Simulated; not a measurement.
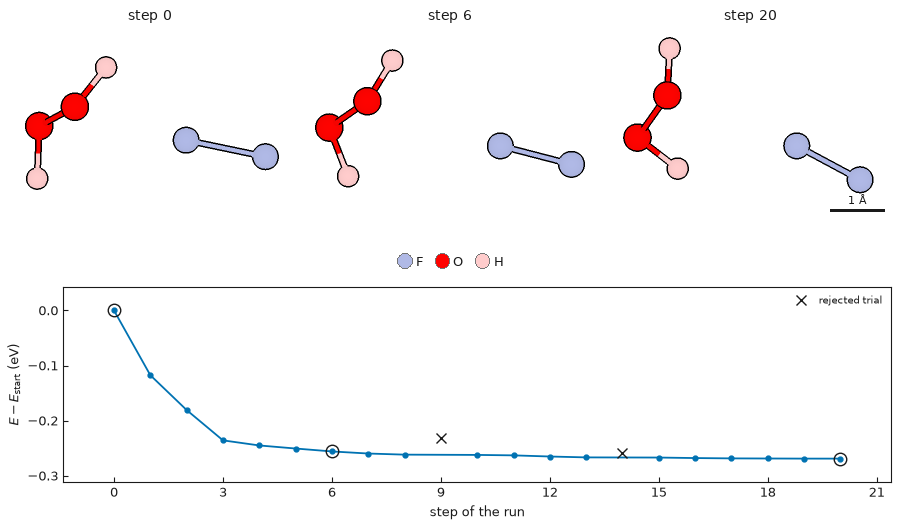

Frames of a relaxation of H2O2F2, marked on the history of the run. Style: ball-and-stick. Shown at a tilt.

Level of theory: RKS PBE0-D4/def2-TZVP.

Input
```yaml
crystal:
  periodic: [false, false, false]
  atoms:
    - {symbol: F, position_ang: [-0.218284, 0.078383, -2.771331]}
    - {symbol: F, position_ang: [0.182593, -0.028857, -1.308518]}
    - {symbol: O, position_ang: [-0.531918, -0.036382, 1.520734]}
    - {symbol: O, position_ang: [0.702065, 0.033587, 0.793174]}
    - {symbol: H, position_ang: [-0.757941, -0.979414, 1.365403]}
    - {symbol: H, position_ang: [0.623385, 0.932681, 0.400639]}
basis:
  gaussian: {orbitals: def2-TZVP}
hamiltonian: {xc: pbe0, dispersion: d4}
relax: {f_tol: 0.005, max_steps: 200}
```

Launched with:
```bash
dft run in.yaml --threads 4 --pin off --events-out ev --progress --plain --max-ram 9574MiB
```

> What happens along the run?

Over 18 accepted moves (20 points after the start) the energy falls by 0.269 eV. Largest force component: 2.2 eV/Å at the start, 0.0048 eV/Å at the end. The line search rejected the trial steps at points 9, 14 of the run, counted from 0. The atom that moves furthest after the best rigid fit is H5 (0.78 Å). By element the largest moves are H 0.78 Å, F 0.46 Å, O 0.31 Å. Among the contacts that change: F1–F2 1.521 → 1.384 Å, O3–H5 0.982 → 0.966 Å, O3–O4 1.434 → 1.424 Å. Among other motions, groups turn about O3–O4 by about 30°. The run took 19 s on 4 threads of Arm Neoverse V2, with other jobs on the host. From step 0 to 6: F and H atoms move most (0.29 Å), energy −0.256 eV. From step 6 to 20: H5 moves most (0.57 Å), energy −0.013 eV.

```json
{"step": "0", "E − E(0), eV": "0.0000", "largest force component, eV/Å": "2.2142", "note": ""}
{"step": "1", "E − E(0), eV": "-0.1175", "largest force component, eV/Å": "1.6440", "note": ""}
{"step": "2", "E − E(0), eV": "-0.1807", "largest force component, eV/Å": "2.1439", "note": ""}
{"step": "3", "E − E(0), eV": "-0.2358", "largest force component, eV/Å": "0.7046", "note": ""}
{"step": "4", "E − E(0), eV": "-0.2450", "largest force component, eV/Å": "0.4239", "note": ""}
{"step": "5", "E − E(0), eV": "-0.2506", "largest force component, eV/Å": "0.2178", "note": ""}
{"step": "6", "E − E(0), eV": "-0.2559", "largest force component, eV/Å": "0.1536", "note": ""}
{"step": "7", "E − E(0), eV": "-0.2597", "largest force component, eV/Å": "0.1355", "note": ""}
{"step": "8", "E − E(0), eV": "-0.2617", "largest force component, eV/Å": "0.0696", "note": ""}
{"step": "9", "E − E(0), eV": "-0.2314", "largest force component, eV/Å": "1.3266", "note": "rejected"}
{"step": "10", "E − E(0), eV": "-0.2622", "largest force component, eV/Å": "0.0602", "note": ""}
{"step": "11", "E − E(0), eV": "-0.2630", "largest force component, eV/Å": "0.2780", "note": ""}
{"step": "12", "E − E(0), eV": "-0.2651", "largest force component, eV/Å": "0.0885", "note": ""}
{"step": "13", "E − E(0), eV": "-0.2667", "largest force component, eV/Å": "0.0139", "note": ""}
{"step": "14", "E − E(0), eV": "-0.2590", "largest force component, eV/Å": "0.5717", "note": "rejected"}
{"step": "15", "E − E(0), eV": "-0.2670", "largest force component, eV/Å": "0.0173", "note": ""}
{"step": "16", "E − E(0), eV": "-0.2679", "largest force component, eV/Å": "0.1366", "note": ""}
{"step": "17", "E − E(0), eV": "-0.2685", "largest force component, eV/Å": "0.0419", "note": ""}
{"step": "18", "E − E(0), eV": "-0.2687", "largest force component, eV/Å": "0.0350", "note": ""}
{"step": "19", "E − E(0), eV": "-0.2689", "largest force component, eV/Å": "0.0186", "note": ""}
{"step": "20", "E − E(0), eV": "-0.2689", "largest force component, eV/Å": "0.0048", "note": ""}
```
